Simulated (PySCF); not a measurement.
# CH$_{9}$NPSi$_{2}$ (doublet): what the fields show

The calculation's input:

```
{"job": {"kind": "epr", "basis": "pcH-1"}, "charge": 0, "multiplicity": 2}
C     -1.047105    -0.358521    -1.046830
N     -0.447556     0.428215     0.009362
Si    -1.284289     1.856030     0.542113
Si     0.857667    -0.222420     0.938887
P      2.011986    -1.616330    -0.381023
H     -1.889413    -0.950168    -0.675761
H     -1.411018     0.290274    -1.844403
H     -0.309540    -1.044609    -1.470051
H     -2.050155     1.599366     1.758403
H     -2.095497     2.335932    -0.573376
H      1.594537     0.949541     1.416522
H      0.414799    -1.033230     2.084936
H      2.519152    -0.625701    -1.201690
H      3.135755    -1.608851     0.420744
```

Command:

```sh
OMP_NUM_THREADS=1 python probes_run.py task.json out
```

Geometry: GFN2-xTB.

All numbers below come from PySCF 2.14.0, density-fitted response routines, UKS B3LYP, pcH-1 on C H N P Si, non-relativistic, mean-field spin-orbit, GIAO.

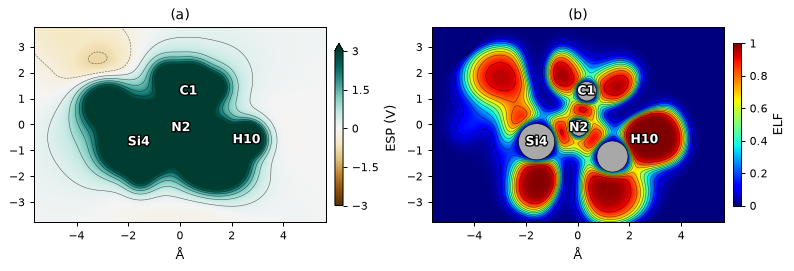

Figure 1. (a) molecular electrostatic potential; (b) ELF on the plane of atoms C1, N2 and Si4. Grey discs cover the atomic cores in the ELF map.

What does the map show?

Answer. The plane passes through C, N, Si and H nuclei. C–N (1.45 Å): the ELF peaks at about 0.90 between the atoms (a covalent bond). Si–N (1.73 Å): the ELF peaks at about 0.90 between the atoms; a shared but strongly polarised pair. The ELF also peaks beside Si3, away from the bonds: non-bonding electrons, paired or unpaired. In this plane, outside the dense part of the molecule, the potential is most negative (−0.9 V) near P5, which lies off the plane.

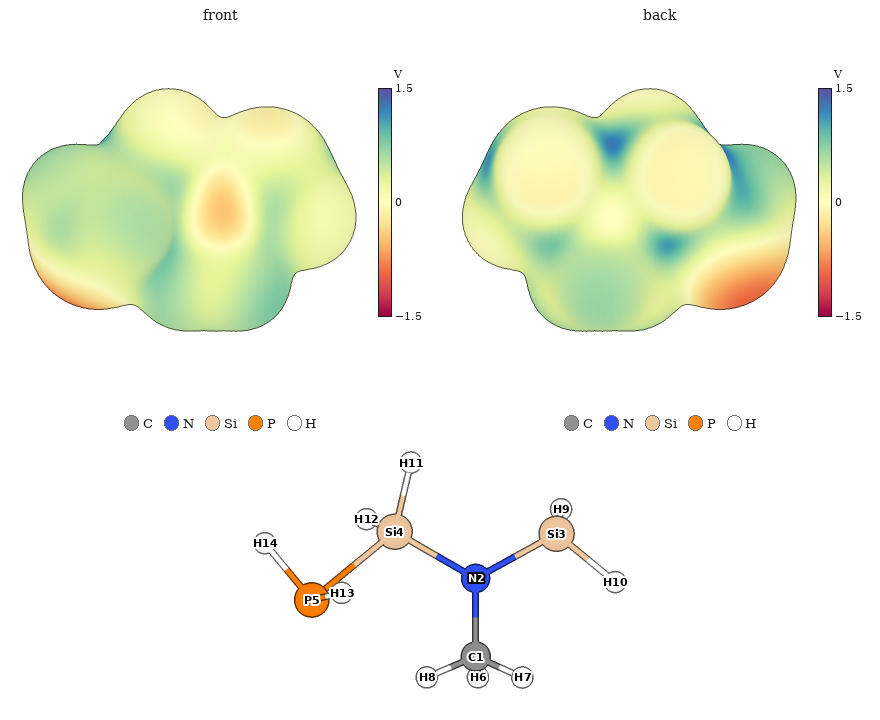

Figure 2. The electrostatic potential painted on the density surface at 0.002 e/bohr³, seen from the front and from behind; red is negative and blue positive. The bare structure is drawn below in the same view.

Describe the electrostatic potential map.

Answer. The most negative region (about −0.9 V) lies over P5, the most positive (about +1.2 V) over Si3 and Si4.

The PySCF run behind this (14 atoms in its input) took 59 s on one thread of Arm Neoverse V1, with a peak memory of 0.93 GiB. The host was shared with other jobs.
